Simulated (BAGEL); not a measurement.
**HF/3-21G (density fitting with qzvpp-jkfit) run of SiN2H5Cl (SMILES N[SiH](N)Cl)**

What is the energy change on altering one bond length of SiN2H5Cl at HF/3-21G (density fitting with qzvpp-jkfit)? 

Program for the calculation: BAGEL 1.2.2.

32 further runs of the same task are left out: 8 that didn't finish, 24 set aside as unsound or not needed.

**1. The system as given**

The species is SiN2H5Cl (9 atoms), meant as a singlet with charge 0. As SMILES, `N[SiH](N)Cl`. The coordinates come from a PBE0-D4/def2-TZVP relaxation. This is one conformer, not always the lowest.

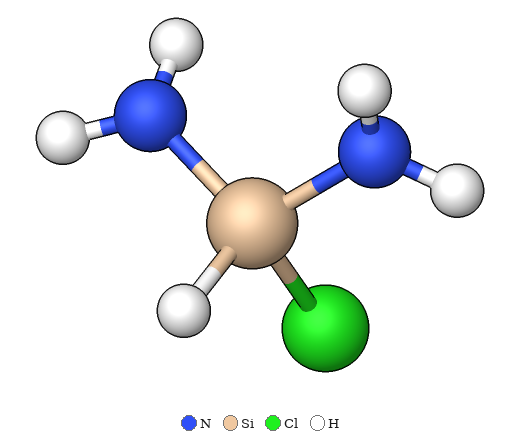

Viewed from a chosen angle; nitrogen blue, silicon light orange, chlorine green, hydrogen white.

**2. A single-point energy at HF/3-21G (density fitting with qzvpp-jkfit)**

input.json

```json
{ "bagel": [

{
  "title": "molecule",
  "basis": "3-21g",
  "df_basis": "qzvpp-jkfit",
  "angstrom": true,
  "geometry": [
    { "atom": "N", "xyz": [      -0.509800,       1.299800,      -0.392000 ] },
    { "atom": "Si", "xyz": [       0.353100,      -0.162800,      -0.342500 ] },
    { "atom": "N", "xyz": [       0.059300,      -0.889800,       1.162600 ] },
    { "atom": "Cl", "xyz": [      -0.311800,      -1.187600,      -2.017200 ] },
    { "atom": "H", "xyz": [      -0.798400,       1.704400,      -1.266000 ] },
    { "atom": "H", "xyz": [      -0.413900,       1.982200,       0.341600 ] },
    { "atom": "H", "xyz": [       1.826600,      -0.127300,      -0.492100 ] },
    { "atom": "H", "xyz": [       0.678600,      -1.603400,       1.510800 ] },
    { "atom": "H", "xyz": [      -0.883700,      -1.015500,       1.494800 ] }
  ]
},

{
  "title": "hf"
},

{
  "title": "print",
  "file": "orbitals.molden",
  "orbitals": true
}

]}
```

Run with:

```console
$ BAGEL_NUM_THREADS=1 BAGEL input.json > input.out
```

Standard output:

```text
* using 1 threads per process

  ===============================================================
  ===============================================================

  *** Geometry ***

  { "atom" : "N", "xyz" : [     -0.963382,      2.456266,     -0.740773 ] },
  { "atom" : "Si", "xyz" : [      0.667262,     -0.307647,     -0.647231 ] },
  { "atom" : "N", "xyz" : [      0.112061,     -1.681478,      2.196996 ] },
  { "atom" : "Cl", "xyz" : [     -0.589217,     -2.244239,     -3.811956 ] },
  { "atom" : "H", "xyz" : [     -1.508757,      3.220849,     -2.392393 ] },
  { "atom" : "H", "xyz" : [     -0.782158,      3.745815,      0.645530 ] },
  { "atom" : "H", "xyz" : [      3.451774,     -0.240562,     -0.929934 ] },
  { "atom" : "H", "xyz" : [      1.282368,     -3.029987,      2.854998 ] },
  { "atom" : "H", "xyz" : [     -1.669951,     -1.919017,      2.824763 ] },

  Number of auxiliary basis functions:      500

  Since a DF basis is specified, we compute 2- and 3-index integrals:
    o Being stored without compression. Storage requirement is 0.012 GB

  Number of basis functions:       54
  Number of electrons      :       50

    * METHOD: MOLECULE                             0.20

  *** RHF ***

  === Nuclear Repulsion ===
   226.7470026530

      * DIIS with orbital gradients will be used.

  === RHF iteration (3-21g) ===
      0       -855.85274333          0.02594916           0.05
      1       -855.97064344          0.01242340           0.04
      2       -856.00219949          0.00117554           0.04
      3       -856.00268213          0.00019842           0.04
      4       -856.00271014          0.00004603           0.04
      5       -856.00271219          0.00001483           0.04
      6       -856.00271234          0.00000686           0.04
      7       -856.00271236          0.00000144           0.04
      8       -856.00271236          0.00000051           0.04
      9       -856.00271236          0.00000016           0.04
     10       -856.00271236          0.00000004           0.04
     11       -856.00271236          0.00000002           0.04
     12       -856.00271236          0.00000001           0.04
    * SCF iteration converged.

    * Permanent dipole moment:
           (   -0.183470,    -0.625956,    -1.090352) a.u.

    * METHOD: HF                                   0.68

    * METHOD: PRINT                                0.01

  ===============================================================
```

Wall time 1 s (1 thread of Arm Neoverse V1, shared host).

**3. The distorted shape at the same level**

input.json

```json
{ "bagel": [

{
  "title": "molecule",
  "basis": "3-21g",
  "df_basis": "qzvpp-jkfit",
  "angstrom": true,
  "geometry": [
    { "atom": "N", "xyz": [      -0.038310,       1.362649,      -0.558097 ] },
    { "atom": "Si", "xyz": [       0.824590,      -0.099951,      -0.508597 ] },
    { "atom": "N", "xyz": [       0.530790,      -0.826951,       0.996503 ] },
    { "atom": "Cl", "xyz": [       0.159690,      -1.124751,      -2.183297 ] },
    { "atom": "H", "xyz": [      -0.326910,       1.767249,      -1.432097 ] },
    { "atom": "H", "xyz": [       0.057590,       2.045049,       0.175503 ] },
    { "atom": "H", "xyz": [       2.298090,      -0.064451,      -0.658197 ] },
    { "atom": "H", "xyz": [       1.150090,      -1.540551,       1.344703 ] },
    { "atom": "H", "xyz": [      -0.883700,      -1.015500,       1.494800 ] }
  ]
},

{
  "title": "hf"
},

{
  "title": "print",
  "file": "orbitals.molden",
  "orbitals": true
}

]}
```

Run with:

```console
$ BAGEL_NUM_THREADS=1 BAGEL input.json > input.out
```

Standard output:

```text
* using 1 threads per process

  ===============================================================
  ===============================================================

  *** Geometry ***

  { "atom" : "N", "xyz" : [     -0.072395,      2.575033,     -1.054650 ] },
  { "atom" : "Si", "xyz" : [      1.558249,     -0.188880,     -0.961109 ] },
  { "atom" : "N", "xyz" : [      1.003048,     -1.562711,      1.883118 ] },
  { "atom" : "Cl", "xyz" : [      0.301770,     -2.125471,     -4.125833 ] },
  { "atom" : "H", "xyz" : [     -0.617770,      3.339617,     -2.706271 ] },
  { "atom" : "H", "xyz" : [      0.108829,      3.864583,      0.331653 ] },
  { "atom" : "H", "xyz" : [      4.342761,     -0.121795,     -1.243812 ] },
  { "atom" : "H", "xyz" : [      2.173355,     -2.911219,      2.541120 ] },
  { "atom" : "H", "xyz" : [     -1.669951,     -1.919017,      2.824763 ] },

  Number of auxiliary basis functions:      500

  Since a DF basis is specified, we compute 2- and 3-index integrals:
    o Being stored without compression. Storage requirement is 0.012 GB

  Number of basis functions:       54
  Number of electrons      :       50

    * METHOD: MOLECULE                             0.20

  *** RHF ***

  === Nuclear Repulsion ===
   224.6913717984

      * DIIS with orbital gradients will be used.

  === RHF iteration (3-21g) ===
      0       -855.73836542          0.02698021           0.05
      1       -855.85916644          0.01466096           0.04
      2       -855.90360360          0.00172868           0.04
      3       -855.90462998          0.00063638           0.04
      4       -855.90478100          0.00014967           0.04
      5       -855.90479582          0.00004859           0.04
      6       -855.90479769          0.00001863           0.04
      7       -855.90479799          0.00000598           0.04
      8       -855.90479803          0.00000314           0.04
      9       -855.90479803          0.00000167           0.04
     10       -855.90479804          0.00000065           0.04
     11       -855.90479804          0.00000026           0.04
     12       -855.90479804          0.00000006           0.04
     13       -855.90479804          0.00000002           0.04
     14       -855.90479804          0.00000001           0.04
    * SCF iteration converged.

    * Permanent dipole moment:
           (   -0.154571,    -0.607556,    -1.115431) a.u.

    * METHOD: HF                                   0.76

    * METHOD: PRINT                                0.01

  ===============================================================
```

Run time: 1.1 s. Hardware: 1 thread of Arm Neoverse V1, shared host.

**4. Summary of results**

Level: HF/3-21G (density fitting with qzvpp-jkfit).

| quantity | value |
| --- | --- |
| first shape: total energy | -856.00271 Eh |
| first shape: dipole moment | 3.23 D |
| first shape: HOMO energy | -11.13 eV |
| first shape: LUMO energy | 5.54 eV |
| first shape: HOMO–LUMO gap | 16.67 eV |
| distorted shape: total energy | -855.90480 Eh |
| distorted shape: dipole moment | 3.25 D |
| distorted shape: HOMO energy | -11.06 eV |
| distorted shape: LUMO energy | 3.17 eV |
| distorted shape: HOMO–LUMO gap | 14.24 eV |
| energy change with the N3–H9 bond stretched from 1.008 to 1.512 Å | 2.664 eV |

In words: With the N3–H9 bond stretched from 1.008 to 1.512 Å the energy rises by 2.66 eV (257 kJ/mol). The first shape isn't relaxed at this level, so the change isn't measured from a minimum.
